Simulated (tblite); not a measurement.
**Geometry relaxation of C6H6F2 (part 1 of 2)**

C6H6F2, computed with GFN2-xTB geometry optimisation, gas phase (tblite 0.8.0).

It belongs to a series of runs on one base structure; here: constitutional isomer.

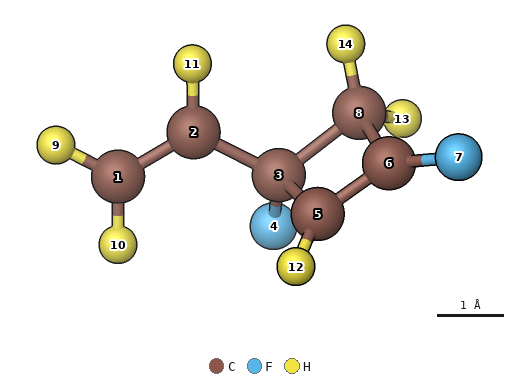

The starting structure (ball-and-stick view, seen at a tilt; atoms are numbered from 1 in the order of the input). Bond lengths as drawn: C–C 1.34 to 1.56 Å, C–F 1.34 Å and C–H 1.08 to 1.11 Å.

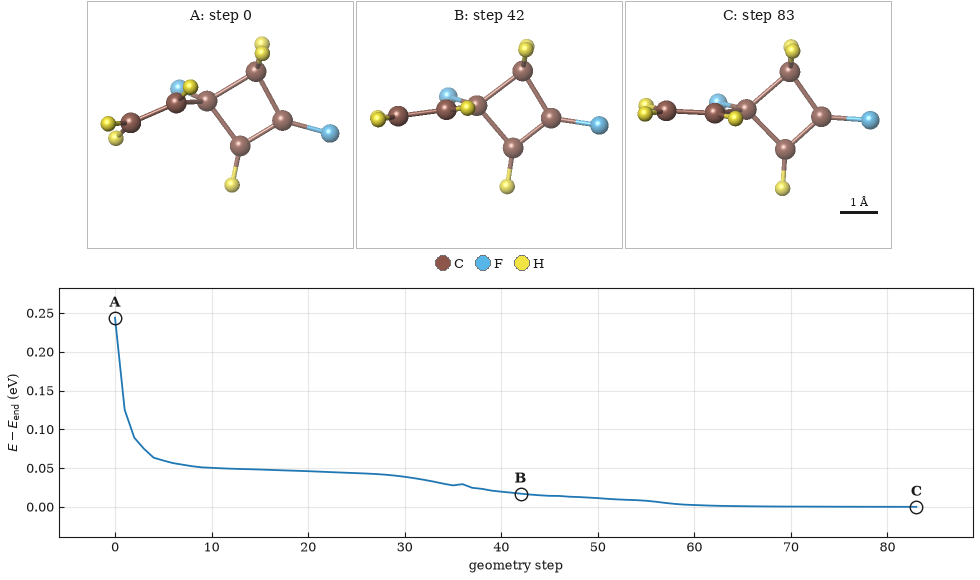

Frames of the relaxation (ball-and-stick view, seen at a tilt) above the curves, on which the letters mark them (steps are counted from 0).

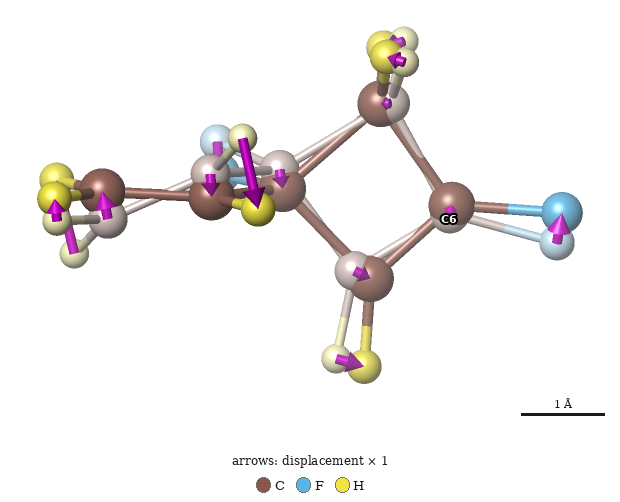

Start (faint) and end (solid) with the displacements as pink arrows, at true length (ball-and-stick view, seen at a tilt). The two geometries are laid on each other by the best rigid fit. H10 moves most after the best rigid fit: 0.91 Å. By element the largest moves are H 0.91 Å, F 0.38 Å, C 0.34 Å. Distances before and after: C3–F4 1.341 → 1.378 Å, C1–C2 1.350 → 1.320 Å, C6–C8 1.523 → 1.496 Å, C5–H12 1.089 → 1.070 Å. Among the angles that change: C3–C2–H11 119.1° → 113.6°, F7–C6–C8 133.6° → 128.8°, C5–C6–C8 92.9° → 97.4°. After 83 geometry steps the energy has fallen by 0.244 eV. Largest force component: 2 eV/Å at the start, 0.008 eV/Å at the end. (Atoms are counted from 1 in the order of the input.)

The input that produced these results follows, with the program's output.

**Input file**
```
{"job": {"kind": "relax", "xc": "GFN2-xTB", "basis": "xTB"}, "charge": 0, "multiplicity": 1}
C      2.356600     0.245300    -0.102500
C      1.145400     0.468400     0.450100
C      0.023500    -0.483500     0.237100
F      0.461300    -1.749100     0.308300
C     -0.826100    -0.089400    -0.960800
C     -1.949600     0.110900    -0.253800
F     -3.194700     0.477500    -0.584500
C     -1.259100    -0.183500     1.071800
H      3.177200     0.931900     0.064200
H      2.531600    -0.619900    -0.725200
H      0.990300     1.334400     1.084900
H     -0.602100    -0.032300    -2.025400
H     -1.654200    -1.057700     1.621900
H     -1.200700     0.646600     1.771800
```

The first line tells a small driver script what to run in tblite; the rest is the geometry in Å.

Launch command:
```bash
OMP_NUM_THREADS=1 python <driver script> task.json out
```

**What the program printed**
```
step      E/eV     max force
  0    -687.80348    2.165
  1    -687.92218    1.637
  2    -687.95827    0.595
  3    -687.97253    0.449
  4    -687.98397    0.215
  5    -687.98763    0.203
  6    -687.99093    0.197
  7    -687.99299    0.177
  8    -687.99500    0.127
  9    -687.99646    0.076
 10    -687.99704    0.088
 11    -687.99768    0.072
 12    -687.99816    0.063
 13    -687.99855    0.044
 14    -687.99886    0.051
 15    -687.99923    0.053
 16    -687.99966    0.065
 17    -688.00013    0.062
 18    -688.00055    0.052
 19    -688.00095    0.064
 20    -688.00137    0.069
 21    -688.00187    0.065
 22    -688.00240    0.062
 23    -688.00292    0.068
 24    -688.00341    0.074
 25    -688.00389    0.068
 26    -688.00440    0.071
 27    -688.00503    0.083
 28    -688.00588    0.079
 29    -688.00707    0.107
 30    -688.00861    0.128
 31    -688.01044    0.129
 32    -688.01250    0.117
 33    -688.01483    0.103
 34    -688.01745    0.125
 35    -688.01970    0.144
 36    -688.01811    0.371
 37    -688.02282    0.127
 38    -688.02416    0.087
 39    -688.02643    0.106
 40    -688.02781    0.098
 41    -688.02901    0.097
 42    -688.03036    0.088
 43    -688.03152    0.076
 44    -688.03248    0.073
 45    -688.03319    0.071
 46    -688.03330    0.160
 47    -688.03426    0.074
 48    -688.03470    0.068
 49    -688.03539    0.072
 50    -688.03610    0.076
 51    -688.03704    0.075
 52    -688.03778    0.066
 53    -688.03830    0.059
 54    -688.03875    0.057
 55    -688.03951    0.080
 56    -688.04076    0.086
 57    -688.04232    0.111
 58    -688.04360    0.093
 59    -688.04454    0.057
 60    -688.04504    0.052
 61    -688.04549    0.047
 62    -688.04590    0.048
 63    -688.04618    0.036
 64    -688.04638    0.040
 65    -688.04654    0.033
 66    -688.04669    0.030
 67    -688.04681    0.026
 68    -688.04690    0.021
 69    -688.04697    0.016
 70    -688.04701    0.013
 71    -688.04704    0.013
 72    -688.04708    0.017
 73    -688.04712    0.017
 74    -688.04717    0.015
 75    -688.04720    0.015
 76    -688.04723    0.014
 77    -688.04725    0.012
 78    -688.04728    0.011
 79    -688.04730    0.010
 80    -688.04731    0.012
 81    -688.04733    0.014
 82    -688.04734    0.011
 83    -688.04735    0.010
```

**Trajectory as extended XYZ (Å, eV, eV/Å), 34 of the 84 frames kept, from step=0 to step=83**
```
14
Properties=species:S:1:pos:R:3:forces:R:3 step=0 energy=-687.80348
C     2.3566    0.2453   -0.1025   -1.2090   0.4370   0.6270
C     1.1454    0.4684    0.4501    2.0470  -0.0630  -0.4330
C     0.0235   -0.4835    0.2371   -1.0300   1.9010   0.1180
F     0.4613   -1.7491    0.3083    0.0310  -1.0220  -0.1380
C    -0.8261   -0.0894   -0.9608   -0.8300  -0.2510  -1.0480
C    -1.9496    0.1109   -0.2538    1.4910  -0.2860   0.0170
F    -3.1947    0.4775   -0.5845    0.5910  -0.0660   0.3600
C    -1.2591   -0.1835    1.0718   -1.0610  -0.6700   0.5240
H     3.1772    0.9319    0.0642   -0.1720  -0.2090  -0.0930
H     2.5316   -0.6199   -0.7252    0.0220   0.1340   0.1220
H     0.9903    1.3344    1.0849   -0.1230  -0.1780  -0.1930
H    -0.6021   -0.0323   -2.0254   -0.0080  -0.0780   0.4840
H    -1.6542   -1.0577    1.6219    0.1720   0.2680  -0.2870
H    -1.2007    0.6466    1.7718    0.0790   0.0840  -0.0610
14
Properties=species:S:1:pos:R:3:forces:R:3 step=3 energy=-687.97253
C     2.3522    0.2505   -0.1000   -0.2130   0.0800   0.1130
C     1.1702    0.4709    0.4527    0.1460  -0.0770  -0.0610
C     0.0039   -0.4413    0.2384    0.0230  -0.0230   0.0010
F     0.4506   -1.7603    0.3008   -0.3340   0.2720  -0.1270
C    -0.8400   -0.1033   -0.9837    0.0420  -0.1630  -0.0330
C    -1.9243    0.1050   -0.2489    0.1840  -0.0890   0.0230
F    -3.1649    0.4729   -0.5672    0.1270   0.0180   0.2250
C    -1.2853   -0.1901    1.0810   -0.0030   0.0140   0.0140
H     3.1718    0.9245    0.0611    0.1010   0.0180  -0.0130
H     2.5310   -0.6117   -0.7180    0.0180  -0.0190   0.0050
H     0.9877    1.3292    1.0779   -0.0140   0.0900   0.0040
H    -0.5999   -0.0351   -2.0220    0.0490  -0.0660  -0.1230
H    -1.6530   -1.0597    1.6169   -0.0310  -0.1090  -0.0460
H    -1.2008    0.6480    1.7690   -0.0930   0.0550   0.0170
14
Properties=species:S:1:pos:R:3:forces:R:3 step=5 energy=-687.98763
C     2.3503    0.2535   -0.0984    0.0440   0.0160   0.0170
C     1.1725    0.4702    0.4553   -0.0570   0.0730   0.0230
C     0.0026   -0.4350    0.2382    0.0180   0.0160   0.0190
F     0.4282   -1.7472    0.2917   -0.0910  -0.1260  -0.0410
C    -0.8381   -0.1156   -0.9886    0.1370   0.0350  -0.1450
C    -1.9129    0.0994   -0.2469   -0.0370  -0.0160  -0.0040
F    -3.1506    0.4730   -0.5495   -0.1180   0.0620   0.1090
C    -1.2882   -0.1887    1.0831    0.1340  -0.0710   0.0460
H     3.1758    0.9235    0.0596    0.0460   0.0090  -0.0020
H     2.5315   -0.6098   -0.7151    0.0040  -0.0220   0.0020
H     0.9867    1.3327    1.0759   -0.0010   0.0620   0.0010
H    -0.5963   -0.0400   -2.0301    0.0060  -0.1000   0.0290
H    -1.6550   -1.0676    1.6135    0.0260   0.0320  -0.0860
H    -1.2072    0.6510    1.7693   -0.1110   0.0300   0.0340
14
Properties=species:S:1:pos:R:3:forces:R:3 step=8 energy=-687.99500
C     2.3523    0.2564   -0.0953   -0.0020   0.0070   0.0210
C     1.1723    0.4760    0.4572    0.0820  -0.0280  -0.0280
C     0.0055   -0.4324    0.2379    0.0250  -0.0340  -0.0350
F     0.4087   -1.7538    0.2829    0.0400  -0.0310  -0.0030
C    -0.8322   -0.1156   -0.9939   -0.0200   0.0650   0.0190
C    -1.9077    0.0950   -0.2486   -0.0980   0.0640   0.0500
F    -3.1524    0.4784   -0.5280    0.0500  -0.0110   0.0540
C    -1.2794   -0.1896    1.0840   -0.0800   0.0690  -0.0690
H     3.1820    0.9236    0.0588    0.0040   0.0000   0.0020
H     2.5317   -0.6096   -0.7118   -0.0090   0.0180   0.0420
H     0.9857    1.3417    1.0750   -0.0090   0.0100  -0.0220
H    -0.5921   -0.0539   -2.0357    0.0090  -0.0750   0.0150
H    -1.6527   -1.0703    1.6035    0.0490  -0.0080  -0.0320
H    -1.2224    0.6536    1.7721   -0.0400  -0.0470  -0.0130
14
Properties=species:S:1:pos:R:3:forces:R:3 step=10 energy=-687.99704
C     2.3547    0.2575   -0.0936    0.0050   0.0040   0.0120
C     1.1748    0.4771    0.4570   -0.0040  -0.0420   0.0020
C     0.0076   -0.4334    0.2358   -0.0300   0.0150  -0.0090
F     0.4055   -1.7592    0.2801    0.0280   0.0830  -0.0100
C    -0.8325   -0.1106   -0.9937   -0.0160  -0.0030   0.0080
C    -1.9092    0.0971   -0.2479    0.0130   0.0490   0.0000
F    -3.1534    0.4805   -0.5183   -0.0150   0.0120   0.0090
C    -1.2799   -0.1872    1.0808   -0.0190  -0.0050   0.0000
H     3.1845    0.9238    0.0587    0.0230   0.0170   0.0070
H     2.5313   -0.6090   -0.7083    0.0120  -0.0140   0.0200
H     0.9850    1.3449    1.0731   -0.0040  -0.0310  -0.0430
H    -0.5905   -0.0635   -2.0361   -0.0100  -0.0440   0.0180
H    -1.6486   -1.0708    1.5977    0.0240  -0.0270  -0.0180
H    -1.2301    0.6519    1.7727   -0.0050  -0.0140   0.0030
14
Properties=species:S:1:pos:R:3:forces:R:3 step=13 energy=-687.99855
C     2.3577    0.2582   -0.0911    0.0130  -0.0200   0.0000
C     1.1762    0.4742    0.4568   -0.0110   0.0390  -0.0160
C     0.0060   -0.4308    0.2338    0.0060   0.0270   0.0080
F     0.4065   -1.7540    0.2764    0.0140   0.0010  -0.0100
C    -0.8348   -0.1077   -0.9935   -0.0140  -0.0180  -0.0110
C    -1.9100    0.1045   -0.2471   -0.0060  -0.0110   0.0000
F    -3.1561    0.4844   -0.5101   -0.0230   0.0300  -0.0210
C    -1.2815   -0.1860    1.0792    0.0270  -0.0100   0.0260
H     3.1883    0.9256    0.0597   -0.0180  -0.0090   0.0120
H     2.5332   -0.6104   -0.7028    0.0350  -0.0200   0.0090
H     0.9836    1.3441    1.0665   -0.0090   0.0160   0.0010
H    -0.5907   -0.0764   -2.0350   -0.0190  -0.0080  -0.0200
H    -1.6429   -1.0753    1.5907   -0.0100  -0.0220  -0.0140
H    -1.2364    0.6491    1.7744    0.0150   0.0050   0.0360
14
Properties=species:S:1:pos:R:3:forces:R:3 step=15 energy=-687.99923
C     2.3594    0.2568   -0.0897   -0.0130  -0.0100   0.0060
C     1.1762    0.4753    0.4549    0.0160   0.0370  -0.0340
C     0.0054   -0.4277    0.2334    0.0160  -0.0160  -0.0220
F     0.4093   -1.7499    0.2741    0.0040  -0.0250  -0.0040
C    -0.8371   -0.1081   -0.9940   -0.0160  -0.0040   0.0020
C    -1.9112    0.1076   -0.2465   -0.0260  -0.0240   0.0230
F    -3.1590    0.4884   -0.5089    0.0450   0.0090  -0.0050
C    -1.2805   -0.1861    1.0804   -0.0180   0.0240  -0.0120
H     3.1887    0.9259    0.0614   -0.0160  -0.0150   0.0140
H     2.5372   -0.6129   -0.6996    0.0270  -0.0100   0.0160
H     0.9822    1.3445    1.0633   -0.0020   0.0500   0.0130
H    -0.5929   -0.0826   -2.0359   -0.0280   0.0020  -0.0110
H    -1.6411   -1.0794    1.5867   -0.0050   0.0030  -0.0140
H    -1.2372    0.6479    1.7782    0.0160  -0.0220   0.0280
14
Properties=species:S:1:pos:R:3:forces:R:3 step=18 energy=-688.00055
C     2.3621    0.2532   -0.0862   -0.0170   0.0260   0.0090
C     1.1758    0.4825    0.4475   -0.0210  -0.0170  -0.0020
C     0.0054   -0.4233    0.2294   -0.0110  -0.0260  -0.0150
F     0.4145   -1.7449    0.2687   -0.0070  -0.0030   0.0070
C    -0.8440   -0.1097   -0.9950    0.0100  -0.0030   0.0030
C    -1.9146    0.1105   -0.2434    0.0200   0.0050  -0.0050
F    -3.1599    0.4987   -0.5064    0.0300  -0.0030   0.0140
C    -1.2797   -0.1846    1.0817   -0.0030  -0.0070  -0.0250
H     3.1882    0.9245    0.0671    0.0220  -0.0020   0.0150
H     2.5491   -0.6196   -0.6898   -0.0140   0.0090   0.0330
H     0.9796    1.3526    1.0569    0.0190   0.0190  -0.0450
H    -0.6023   -0.0954   -2.0385   -0.0450   0.0160   0.0130
H    -1.6378   -1.0865    1.5758    0.0020   0.0300   0.0050
H    -1.2369    0.6417    1.7900    0.0120  -0.0440  -0.0090
14
Properties=species:S:1:pos:R:3:forces:R:3 step=20 energy=-688.00137
C     2.3627    0.2532   -0.0833    0.0160   0.0180   0.0040
C     1.1740    0.4863    0.4427   -0.0200  -0.0200   0.0200
C     0.0050   -0.4228    0.2256   -0.0010   0.0040   0.0210
F     0.4164   -1.7434    0.2659   -0.0020  -0.0040   0.0090
C    -0.8473   -0.1109   -0.9956    0.0140  -0.0090  -0.0130
C    -1.9151    0.1122   -0.2417    0.0310   0.0250  -0.0200
F    -3.1575    0.5049   -0.5031   -0.0390   0.0120   0.0060
C    -1.2793   -0.1842    1.0804    0.0380  -0.0390   0.0120
H     3.1896    0.9233    0.0720    0.0140   0.0060   0.0150
H     2.5551   -0.6228   -0.6809   -0.0290   0.0090   0.0310
H     0.9795    1.3599    1.0493    0.0000  -0.0100  -0.0680
H    -0.6118   -0.1019   -2.0395   -0.0260   0.0220  -0.0210
H    -1.6357   -1.0884    1.5694   -0.0120  -0.0070   0.0210
H    -1.2360    0.6342    1.7967    0.0150  -0.0080  -0.0160
14
Properties=species:S:1:pos:R:3:forces:R:3 step=23 energy=-688.00292
C     2.3653    0.2550   -0.0760    0.0260  -0.0230   0.0160
C     1.1705    0.4905    0.4347    0.0380   0.0050  -0.0010
C     0.0048   -0.4226    0.2202    0.0200  -0.0100  -0.0040
F     0.4216   -1.7405    0.2618    0.0090  -0.0260   0.0020
C    -0.8527   -0.1140   -0.9985   -0.0140   0.0130  -0.0110
C    -1.9143    0.1199   -0.2396   -0.0150   0.0010   0.0180
F    -3.1567    0.5187   -0.4958   -0.0080   0.0060   0.0160
C    -1.2752   -0.1876    1.0789   -0.0060  -0.0060   0.0190
H     3.1938    0.9222    0.0843   -0.0120   0.0200   0.0050
H     2.5633   -0.6286   -0.6583   -0.0090  -0.0240   0.0000
H     0.9776    1.3740    1.0241   -0.0620   0.0190  -0.0220
H    -0.6346   -0.1112   -2.0455    0.0220   0.0260  -0.0350
H    -1.6336   -1.0946    1.5600   -0.0150  -0.0420   0.0120
H    -1.2306    0.6183    1.8076    0.0260   0.0420  -0.0150
14
Properties=species:S:1:pos:R:3:forces:R:3 step=25 energy=-688.00389
C     2.3691    0.2545   -0.0703   -0.0050  -0.0270   0.0260
C     1.1705    0.4928    0.4302    0.0070   0.0020  -0.0200
C     0.0060   -0.4234    0.2169   -0.0030  -0.0240  -0.0300
F     0.4258   -1.7406    0.2599    0.0050  -0.0060  -0.0130
C    -0.8567   -0.1152   -1.0012   -0.0100   0.0210   0.0140
C    -1.9141    0.1247   -0.2373   -0.0170  -0.0300   0.0230
F    -3.1573    0.5274   -0.4908    0.0410  -0.0070   0.0310
C    -1.2726   -0.1912    1.0798   -0.0250   0.0180  -0.0130
H     3.1956    0.9234    0.0924   -0.0070   0.0160  -0.0090
H     2.5670   -0.6340   -0.6444    0.0200  -0.0330  -0.0020
H     0.9713    1.3837    1.0058   -0.0650   0.0200  -0.0040
H    -0.6472   -0.1132   -2.0518    0.0290   0.0270   0.0300
H    -1.6340   -1.1012    1.5562    0.0110   0.0060  -0.0110
H    -1.2241    0.6119    1.8124    0.0190   0.0190  -0.0230
14
Properties=species:S:1:pos:R:3:forces:R:3 step=28 energy=-688.00588
C     2.3758    0.2496   -0.0564   -0.0450   0.0090   0.0000
C     1.1691    0.4969    0.4205   -0.0730  -0.0080  -0.0230
C     0.0076   -0.4279    0.2081   -0.0210   0.0180   0.0180
F     0.4320   -1.7432    0.2537   -0.0060   0.0280  -0.0460
C    -0.8637   -0.1141   -1.0042    0.0250  -0.0120   0.0230
C    -1.9142    0.1275   -0.2312    0.0180  -0.0160  -0.0240
F    -3.1540    0.5415   -0.4751   -0.0240   0.0050   0.0200
C    -1.2689   -0.1965    1.0800    0.0460  -0.0080  -0.0130
H     3.1970    0.9274    0.1042   -0.0240  -0.0350  -0.0270
H     2.5758   -0.6479   -0.6189    0.0460   0.0130   0.0610
H     0.9486    1.4019    0.9706   -0.0040  -0.0570  -0.0350
H    -0.6629   -0.1097   -2.0574    0.0290   0.0280   0.0680
H    -1.6331   -1.1108    1.5491    0.0380   0.0600  -0.0010
H    -1.2099    0.6049    1.8149   -0.0060  -0.0240  -0.0210
14
Properties=species:S:1:pos:R:3:forces:R:3 step=30 energy=-688.00861
C     2.3804    0.2431   -0.0362   -0.0560   0.0420  -0.0440
C     1.1613    0.5021    0.4032   -0.0360  -0.0040  -0.0160
C     0.0078   -0.4325    0.1960    0.0040   0.0310   0.0430
F     0.4406   -1.7434    0.2391   -0.0080  -0.0010  -0.0600
C    -0.8721   -0.1131   -1.0056    0.0100  -0.0290  -0.0090
C    -1.9145    0.1306   -0.2236    0.0120   0.0350  -0.0320
F    -3.1501    0.5624   -0.4493   -0.0850   0.0110  -0.0100
C    -1.2609   -0.2028    1.0779    0.0630  -0.0240   0.0220
H     3.1967    0.9296    0.1184   -0.0500  -0.0520  -0.0210
H     2.5944   -0.6669   -0.5758    0.0310   0.0430   0.1170
H     0.9155    1.4228    0.9177    0.0550  -0.0850  -0.0460
H    -0.6817   -0.1049   -2.0583    0.0490   0.0260  -0.0190
H    -1.6265   -1.1193    1.5371    0.0300   0.0140   0.0570
H    -1.1916    0.5918    1.8173   -0.0190  -0.0080   0.0180
14
Properties=species:S:1:pos:R:3:forces:R:3 step=33 energy=-688.01483
C     2.3825    0.2364    0.0018   -0.0040   0.0020  -0.0340
C     1.1417    0.5115    0.3610    0.0790   0.0010  -0.0250
C     0.0076   -0.4409    0.1710   -0.0020  -0.0450  -0.0660
F     0.4606   -1.7424    0.1981   -0.0240  -0.0560  -0.0490
C    -0.8930   -0.1146   -1.0115   -0.0670   0.0380  -0.0290
C    -1.9155    0.1467   -0.2084   -0.0340   0.0130   0.0420
F    -3.1489    0.6102   -0.3951    0.0310  -0.0370  -0.0310
C    -1.2398   -0.2186    1.0751   -0.0690   0.0300   0.0270
H     3.1909    0.9293    0.1498   -0.0190   0.0750  -0.0010
H     2.6396   -0.7038   -0.4583   -0.0310  -0.0220   0.0910
H     0.8548    1.4604    0.7907    0.0830   0.0070   0.0030
H    -0.7215   -0.0934   -2.0658    0.0580   0.0150  -0.0770
H    -1.6070   -1.1389    1.5195    0.0070  -0.0560   0.0860
H    -1.1527    0.5575    1.8297   -0.0090   0.0360   0.0630
14
Properties=species:S:1:pos:R:3:forces:R:3 step=35 energy=-688.01970
C     2.3838    0.2334    0.0303    0.0160  -0.0520   0.0520
C     1.1280    0.5168    0.3241    0.0770   0.0010  -0.0520
C     0.0066   -0.4525    0.1457   -0.0370  -0.0130  -0.0720
F     0.4733   -1.7488    0.1572   -0.0630  -0.0030  -0.0420
C    -0.9143   -0.1132   -1.0203   -0.0370   0.0690   0.0170
C    -1.9160    0.1615   -0.1933   -0.0300  -0.0720   0.0300
F    -3.1468    0.6462   -0.3501    0.0810  -0.0480  -0.0360
C    -1.2252   -0.2329    1.0755   -0.0540   0.0230   0.0020
H     3.1828    0.9353    0.1754    0.0050   0.1430  -0.0180
H     2.6728   -0.7350   -0.3439   -0.0680  -0.0210   0.0500
H     0.8107    1.4894    0.6759    0.1110  -0.0300  -0.0060
H    -0.7483   -0.0746   -2.0782   -0.0030   0.0020   0.0360
H    -1.5897   -1.1576    1.5178    0.0060  -0.0010   0.0200
H    -1.1183    0.5315    1.8419   -0.0030   0.0030   0.0190
```

Timing: the GFN2-xTB geometry optimisation behind this (14 atoms in its input) took 0.42 s on one thread of Arm Neoverse V1, with a peak memory of 0.18 GiB. The host was shared, so the time is rough.
